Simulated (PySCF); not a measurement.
# C₅H₁₂N₂: a tour of settings, part 2 of 2

PySCF 2.14.0. Atoms count from 0. The steps go on from the part before.

## Step 4: Shielding tensors: LC-wPBE/pcSseg-1

What the job is given:

```
{"job": {"kind": "nmr", "xc": "LC-wPBE", "basis": "pcSseg-1", "pop": false}, "charge": 0, "multiplicity": 1}
C     -1.709136    -1.051643    -0.309797
N     -1.131541     0.273796    -0.403916
C     -2.046017     1.272123     0.111146
C      0.159371     0.360020     0.256223
C      1.231951    -0.458564    -0.469595
C      2.598603    -0.050972    -0.035747
N      3.403723    -0.897774     0.417511
H     -1.071622    -1.765551    -0.825667
H     -1.840373    -1.382271     0.732835
H     -2.682464    -1.047666    -0.797800
H     -2.262435     1.140351     1.183358
H     -2.982356     1.213494    -0.441720
H     -1.619524     2.263496    -0.036805
H      0.458277     1.412729     0.243926
H      0.103759     0.036935     1.311719
H      1.132353    -0.265839    -1.540804
H      1.115464    -1.525136    -0.284400
H      2.814087     1.023162    -0.146448
H      4.318078    -0.541439     0.687744
```

With the program's defaults for keys left out, this is: GIAO LC-wPBE/pcSseg-1 NMR shielding, non-relativistic, gas phase.

Log:

```text
coarse grid: 15000 points
cycle   1  E = -306.8887627633  dE =  1.101e+00  |g| = 4.656e-01  |ddm| = 3.626e+00
cycle   2  E = -306.9046555289  dE = -1.589e-02  |g| = 4.637e-01  |ddm| = 7.640e-01
cycle   3  E = -306.9459513391  dE = -4.130e-02  |g| = 5.408e-02  |ddm| = 3.589e-01
cycle   4  E = -306.9468066099  dE = -8.553e-04  |g| = 1.969e-02  |ddm| = 6.153e-02
cycle   5  E = -306.9469107431  dE = -1.041e-04  |g| = 6.773e-03  |ddm| = 2.911e-02
cycle   6  E = -306.9469245333  dE = -1.379e-05  |g| = 2.197e-03  |ddm| = 9.306e-03
cycle   7  E = -306.9469263573  dE = -1.824e-06  |g| = 9.186e-04  |ddm| = 4.920e-03
final grid: 142488 points
cycle   8  E = -306.9957458691  dE = -6.003e-05  |g| = 5.610e-03  |ddm| = 2.812e-02
cycle   9  E = -306.9957500170  dE = -4.148e-06  |g| = 4.076e-03  |ddm| = 7.834e-03
cycle  10  E = -306.9957533179  dE = -3.301e-06  |g| = 6.470e-04  |ddm| = 3.047e-03
cycle  11  E = -306.9957533966  dE = -7.871e-08  |g| = 3.337e-04  |ddm| = 6.677e-04
cycle  12  E = -306.9957534222  dE = -2.558e-08  |g| = 3.480e-05  |ddm| = 3.575e-04
cycle  13  E = -306.9957534242  dE = -2.052e-09  |g| = 1.764e-05  |ddm| = 8.178e-05
cycle  14  E = -306.9957534244  dE = -1.063e-10  |g| = 5.093e-06  |ddm| = 4.003e-05
converged SCF energy = -306.9957534244

GIAO shielding tensors (ppm)
atom      isotropic    diamagn.    paramagn.     s11        s22        s33       span
  0 C      147.330     247.734    -100.404    119.251    134.892    187.847     68.596
  1 N      232.598     322.510     -89.912    201.385    228.115    268.293     66.909
  2 C      142.382     245.956    -103.574    115.359    122.790    188.997     73.638
  3 C      134.536     250.278    -115.742    110.306    117.890    175.412     65.106
  4 C      146.848     248.052    -101.204    129.041    142.423    169.080     40.038
  5 C       10.580     251.351    -240.771    -99.842      4.870    126.713    226.555
  6 N      -91.249     314.637    -405.886   -417.526    -90.608    234.387    651.913
  7 H       29.134      31.735      -2.601     23.960     28.295     35.147     11.187
  8 H       30.240      31.207      -0.967     27.081     27.366     36.273      9.192
  9 H       29.517      30.553      -1.036     25.136     27.070     36.344     11.208
 10 H       29.820      30.131      -0.311     26.538     27.102     35.820      9.283
 11 H       29.358      29.707      -0.349     25.051     26.617     36.405     11.354
 12 H       29.307      30.421      -1.114     24.839     26.978     36.104     11.265
 13 H       29.303      34.438      -5.135     24.493     28.990     34.427      9.934
 14 H       29.885      33.830      -3.945     26.330     29.714     33.610      7.279
 15 H       29.433      31.459      -2.025     26.102     28.767     33.430      7.328
 16 H       29.154      32.711      -3.556     24.948     29.557     32.957      8.009
 17 H       23.678      30.099      -6.421     21.526     23.515     25.992      4.466
 18 H       20.886      27.098      -6.212     13.408     24.298     24.951     11.543
```

It took 36 s on 1 thread of Intel Xeon 6975P-C, shared host; peak memory 1 GiB.

Shifts follow as δ = σ(reference) − σ, with reference shieldings (ppm) from runs at the same level and on the same kind of geometry: ¹H TMS 31.78, ¹³C TMS 191.0, ¹⁵N NH3 269.6. The references are single molecules in the gas phase, so shifts against H2O, NH3, PH3, H3PO4 or CFCl3 are not on the usual liquid scales and can be off by tens of ppm. Atoms listed in one row are averaged.

```
                    atoms                          environment  σ (ppm)  δ (ppm)
                       C5             carbon bonded to C, N, H     10.6    180.4
                       C3           carbon bonded to C, N, 2 H    134.5     56.5
                   C0, C2              carbon bonded to N, 3 H    144.9     46.2
                       C4            carbon bonded to 2 C, 2 H    146.8     44.2
                      H18   hydrogen on a nitrogen bonded to C    20.89    10.89
                      H17  hydrogen on a carbon bonded to C, N    23.68     8.10
                 H15, H16   hydrogen on a carbon bonded to 2 C    29.29     2.49
H7, H8, H9, H10, H11, H12     hydrogen on a carbon bonded to N    29.56     2.22
                 H13, H14  hydrogen on a carbon bonded to C, N    29.59     2.19
                       N6              nitrogen bonded to C, H    -91.2    360.8
                       N1               nitrogen bonded to 3 C    232.6     37.0
```

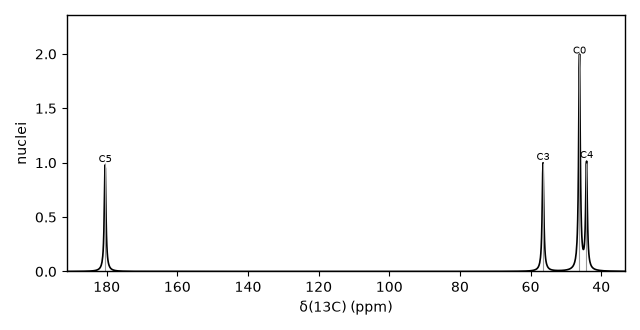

¹³C lines at the computed shifts, without couplings. Lines are broadened to a width of 0.55 ppm (Lorentzian).

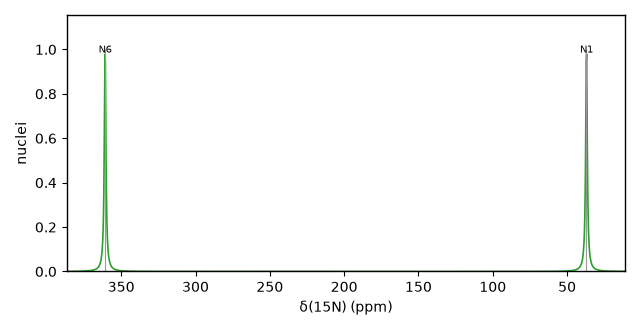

¹⁵N lines at the computed shifts, without couplings. Lines are broadened to a width of 1 ppm (Lorentzian).

## Step 5: Shielding tensors: LDA/pcSseg-0

The job, as its differences from that of step 4:

```diff
@@ -1,2 +1,2 @@
-{"job": {"kind": "nmr", "xc": "LC-wPBE", "basis": "pcSseg-1", "pop": false}, "charge": 0, "multiplicity": 1}
+{"job": {"kind": "nmr", "xc": "LDA", "basis": "pcSseg-0", "pop": true}, "charge": 0, "multiplicity": 1}
 C     -1.709136    -1.051643    -0.309797
```

Method: GIAO LDA/pcSseg-0 NMR shielding, non-relativistic, gas phase.

Log:

```text
coarse grid: 15000 points
cycle   1  E = -303.7864085486  dE =  4.772e-01  |g| = 5.240e-01  |ddm| = 4.201e+00
cycle   2  E = -303.6417011053  dE =  1.447e-01  |g| = 9.386e-01  |ddm| = 2.494e+00
cycle   3  E = -303.8500901974  dE = -2.084e-01  |g| = 2.401e-01  |ddm| = 1.611e+00
cycle   4  E = -303.8635525447  dE = -1.346e-02  |g| = 4.711e-02  |ddm| = 3.011e-01
cycle   5  E = -303.8639859900  dE = -4.334e-04  |g| = 2.297e-02  |ddm| = 1.031e-01
cycle   6  E = -303.8640989670  dE = -1.130e-04  |g| = 3.078e-03  |ddm| = 3.461e-02
cycle   7  E = -303.8641008626  dE = -1.896e-06  |g| = 1.367e-03  |ddm| = 5.866e-03
final grid: 142488 points
cycle   8  E = -303.7931480836  dE = -5.569e-05  |g| = 6.761e-03  |ddm| = 4.480e-02
cycle   9  E = -303.7931250979  dE =  2.299e-05  |g| = 1.215e-02  |ddm| = 2.042e-02
cycle  10  E = -303.7931565798  dE = -3.148e-05  |g| = 3.237e-03  |ddm| = 1.502e-02
cycle  11  E = -303.7931590201  dE = -2.440e-06  |g| = 4.597e-04  |ddm| = 3.928e-03
cycle  12  E = -303.7931590674  dE = -4.724e-08  |g| = 1.586e-04  |ddm| = 8.126e-04
cycle  13  E = -303.7931590726  dE = -5.289e-09  |g| = 3.370e-05  |ddm| = 2.711e-04
cycle  14  E = -303.7931590729  dE = -2.731e-10  |g| = 1.096e-05  |ddm| = 7.530e-05
converged SCF energy = -303.7931590729

GIAO shielding tensors (ppm)
atom      isotropic    diamagn.    paramagn.     s11        s22        s33       span
  0 C      144.499     247.655    -103.156    110.905    131.103    191.490     80.585
  1 N      227.021     318.949     -91.928    197.888    217.216    265.958     68.071
  2 C      138.564     246.228    -107.664    107.481    115.000    193.210     85.729
  3 C      130.079     246.146    -116.067    101.426    110.874    177.935     76.509
  4 C      141.574     246.205    -104.631    119.008    137.028    168.687     49.680
  5 C        9.832     256.425    -246.593    -86.235     -5.189    120.921    207.156
  6 N     -131.173     312.825    -443.999   -513.947    -98.948    219.375    733.322
  7 H       29.714      30.234      -0.521     24.348     28.696     36.097     11.749
  8 H       31.234      29.719       1.515     28.053     28.786     36.861      8.808
  9 H       30.261      31.223      -0.962     25.783     27.711     37.289     11.506
 10 H       30.661      29.100       1.561     27.490     27.973     36.520      9.030
 11 H       30.080      30.532      -0.453     25.604     27.096     37.539     11.936
 12 H       29.975      29.610       0.365     25.403     27.370     37.151     11.748
 13 H       29.915      32.568      -2.653     24.982     29.837     34.926      9.944
 14 H       30.803      30.916      -0.112     27.286     30.952     34.172      6.886
 15 H       29.741      30.625      -0.884     26.048     29.315     33.860      7.812
 16 H       29.983      31.461      -1.478     25.891     30.398     33.661      7.771
 17 H       23.784      28.956      -5.172     21.921     23.863     25.569      3.648
 18 H       21.289      26.925      -5.635     13.447     23.661     26.760     13.313
```

Wall time 7.8 s (1 thread of Intel Xeon 6975P-C, shared host); peak memory 0.63 GiB.

In short: δ C5 182.8, C3 62.6, C0 51.1, C4 51.1, H18 11.42, H17 8.92 ppm (means over like atoms).

## Step 6: Shielding tensors: KT3/MINI

The job, as its differences from that of step 5:

```diff
@@ -1,2 +1,2 @@
-{"job": {"kind": "nmr", "xc": "LDA", "basis": "pcSseg-0", "pop": true}, "charge": 0, "multiplicity": 1}
+{"job": {"kind": "nmr", "xc": "KT3", "basis": "MINI", "pop": true, "grid": 4}, "charge": 0, "multiplicity": 1}
 C     -1.709136    -1.051643    -0.309797
```

Method: GIAO KT3/MINI NMR shielding, non-relativistic, gas phase.

Log:

```text
coarse grid: 15000 points
cycle   1  E = -309.4127484762  dE =  9.499e-01  |g| = 4.034e-01  |ddm| = 6.207e+00
cycle   2  E = -309.2593989840  dE =  1.533e-01  |g| = 8.083e-01  |ddm| = 1.857e+00
cycle   3  E = -309.4643183809  dE = -2.049e-01  |g| = 1.205e-01  |ddm| = 1.259e+00
cycle   4  E = -309.4691451121  dE = -4.827e-03  |g| = 2.103e-02  |ddm| = 2.261e-01
cycle   5  E = -309.4692628753  dE = -1.178e-04  |g| = 8.155e-03  |ddm| = 4.358e-02
cycle   6  E = -309.4692831457  dE = -2.027e-05  |g| = 1.326e-03  |ddm| = 1.473e-02
cycle   7  E = -309.4692837155  dE = -5.698e-07  |g| = 2.803e-04  |ddm| = 2.636e-03
final grid: 387288 points
cycle   8  E = -309.4513958385  dE = -5.395e-05  |g| = 6.958e-03  |ddm| = 4.326e-02
cycle   9  E = -309.4513880321  dE =  7.806e-06  |g| = 8.602e-03  |ddm| = 2.848e-02
cycle  10  E = -309.4514108382  dE = -2.281e-05  |g| = 2.907e-03  |ddm| = 1.643e-02
cycle  11  E = -309.4514134953  dE = -2.657e-06  |g| = 3.150e-04  |ddm| = 4.172e-03
cycle  12  E = -309.4514135286  dE = -3.332e-08  |g| = 5.474e-05  |ddm| = 6.138e-04
cycle  13  E = -309.4514135295  dE = -8.674e-10  |g| = 1.436e-05  |ddm| = 1.069e-04
converged SCF energy = -309.4514135295

GIAO shielding tensors (ppm)
atom      isotropic    diamagn.    paramagn.     s11        s22        s33       span
  0 C      172.590     239.485     -66.895    149.039    162.028    206.705     57.666
  1 N      276.574     291.697     -15.124    231.981    282.228    315.511     83.530
  2 C      168.440     239.595     -71.155    145.818    150.861    208.640     62.822
  3 C      167.162     233.144     -65.982    145.454    153.333    202.700     57.246
  4 C      181.635     233.173     -51.538    168.912    183.353    192.641     23.729
  5 C      101.295     246.525    -145.230     25.568    113.621    164.695    139.128
  6 N      -69.890     309.172    -379.062   -500.919     10.255    280.994    781.913
  7 H       28.462      25.339       3.123     21.775     28.335     35.275     13.500
  8 H       29.557      25.694       3.863     25.958     26.536     36.177     10.219
  9 H       28.849      29.509      -0.660     23.212     26.337     36.999     13.787
 10 H       29.080      26.123       2.957     24.963     26.314     35.962     10.999
 11 H       28.661      29.506      -0.845     23.020     25.807     37.157     14.137
 12 H       28.605      26.564       2.042     22.861     26.217     36.737     13.876
 13 H       28.483      25.952       2.531     21.433     29.888     34.129     12.696
 14 H       29.203      24.068       5.135     23.997     29.803     33.808      9.811
 15 H       27.952      25.133       2.819     22.180     27.614     34.062     11.882
 16 H       27.738      25.537       2.201     21.120     28.986     33.109     11.990
 17 H       22.389      26.789      -4.399     19.261     22.048     25.859      6.598
 18 H       17.184      26.839      -9.655      8.710     19.096     23.747     15.036
```

Wall time 12 s (1 thread of Intel Xeon 6975P-C, shared host); peak memory 0.5 GiB.

This run: δ C5 117.2, C3 51.3, C0 48.0, C4 36.9, H18 13.39, H17 8.19 ppm (means over like atoms).

## Step 7: Run by run: NMR shifts

Shifts (ppm) of some atoms, chosen among heavy atoms and hydrogens apart, with basis size and wall time:

| run | C5 | C3 | C4 | H18 | H17 | N6 | N1 | functions | time |
| --- | --- | --- | --- | --- | --- | --- | --- | --- | --- |
| LC-wPBE/pcSseg-1 | 180.4 | 56.5 | 44.2 | 10.89 | 8.10 | 360.8 | 37.0 | 179 | 36 s |
| LDA/pcSseg-0 | 182.8 | 62.6 | 51.1 | 11.42 | 8.92 | 406.2 | 48.0 | 87 | 7.8 s |
| KT3/MINI | 117.2 | 51.3 | 36.9 | 13.39 | 8.19 | 359.3 | 12.9 | 47 | 12 s |

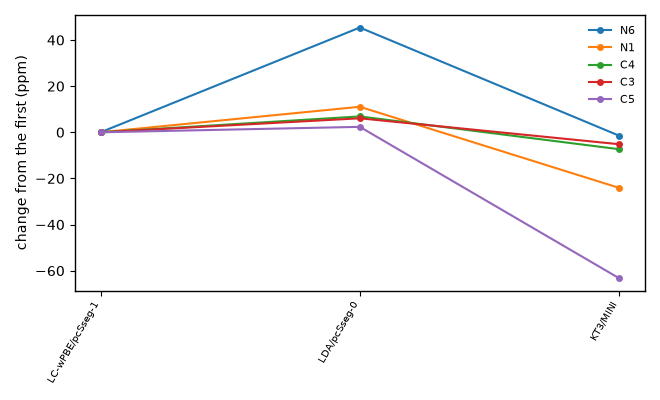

How five of the tabulated atoms move from run to run.

## Step 8: Summary of results

What follows sums up all 2 parts.

| quantity | value |
| --- | --- |
| largest coupling of the table (BHandHLYP/6-31++G**) | ¹J(C,H) C5–H17, 174.3 Hz |
| lowest singlet (KT2/pcSseg-1) | 4.01 eV (309 nm), f = 0.001 |
| lowest triplet | 3.96 eV |
| potential on the surface of density 0.002 e/bohr³, 1st and 99th percentile | -1.72 V and 1.22 V |
| ¹³C shifts against TMS (LC-wPBE/pcSseg-1, means over atoms taken as alike) | 180.4, 56.5, 46.2, 44.2 ppm |
| ¹H shifts against TMS (LC-wPBE/pcSseg-1, means over atoms taken as alike) | 10.89, 8.10, 2.49, 2.22, 2.19 ppm |
| ¹⁵N shifts against NH3 (LC-wPBE/pcSseg-1) | 360.8, 37.0 ppm |
| range of the shift of N6 (minimal bases aside) | 360.8 to 406.2 ppm |
| property runs in this session | 5, of which 0 failed and 1 gave unsound results |

In words: Single values in the summary come from the first sound run of each kind (BHandHLYP/6-31++G**; KT2/pcSseg-1; LC-wPBE/pcSseg-1), which need not be the best level. Of the pairs tabulated at BHandHLYP/6-31++G**, C5–H17 couples most strongly (174.3 Hz; Fermi contact 173.9 Hz). Couplings across rotatable bonds belong to this one conformer; where others are populated, the observed values are averages. The first singlet state (HOMO→LUMO 1.00) lies at 4.01 eV and is dark. The lowest triplet lies 0.05 eV below the lowest singlet. The lowest singlet moves an electron between orbitals on different atoms, a charge-transfer state, which KT2 without long-range exact exchange places too low; its energy and rank are unsure. By nearest atom (KT2/pcSseg-1), the HOMO sits on N1 63 %; H8, H10, H14 about 7 % each and the LUMO on C5 37 %; N6 35 %. At LC-wPBE/pcSseg-1: The largest span, 652 ppm, is at N6, where the paramagnetic term is -406 ppm. Leaving out the minimal-basis runs, which are unusable for shieldings: Across the 2 runs the shift of N6 moves most, between 360.8 (LC-wPBE/pcSseg-1) and 406.2 ppm (LDA/pcSseg-0). Couplings from bases without tight functions are rough.
